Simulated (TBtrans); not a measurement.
# Eigenchannels: CN in line between two Sb chains

The transmission of CN in line between two Sb chains is taken apart here into eigenchannels, independent ways through the junction (PBE in SIESTA and TBtrans, DZP basis). They are numbered by size at each energy, so that one number can stand for different waves at different energies. Spin–orbit coupling is left out. Both spins are treated alike.

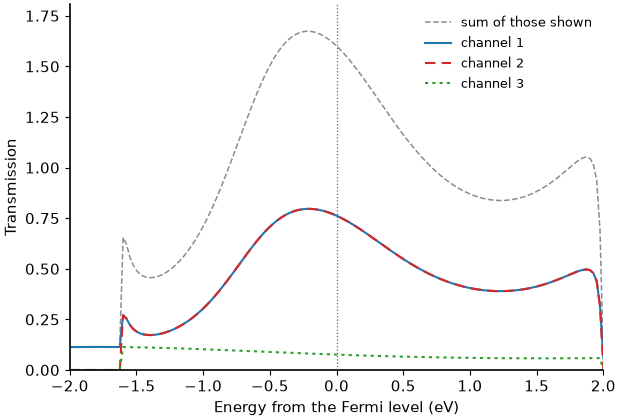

At the Fermi level channel 1, channel 2 and channel 3 pass 0.76, 0.76 and 0.08 of an electron wave for each spin. In this window channel 2 passes more than a tenth only between −1.60 and 1.98 eV. The leads are straight, evenly spaced chains, which a free chain of such atoms needn't be.

Unless a measurement is named, the values are calculated.

Measured cost: 1.7 s on 4 MPI ranks of Arm Neoverse V1, shared host (TBtrans, transmission, PBE, Sb10CN, 12 atoms, k-mesh 1×1×2, basis DZP, transverse mesh 1×1). The earlier runs whose files it reads are not counted.
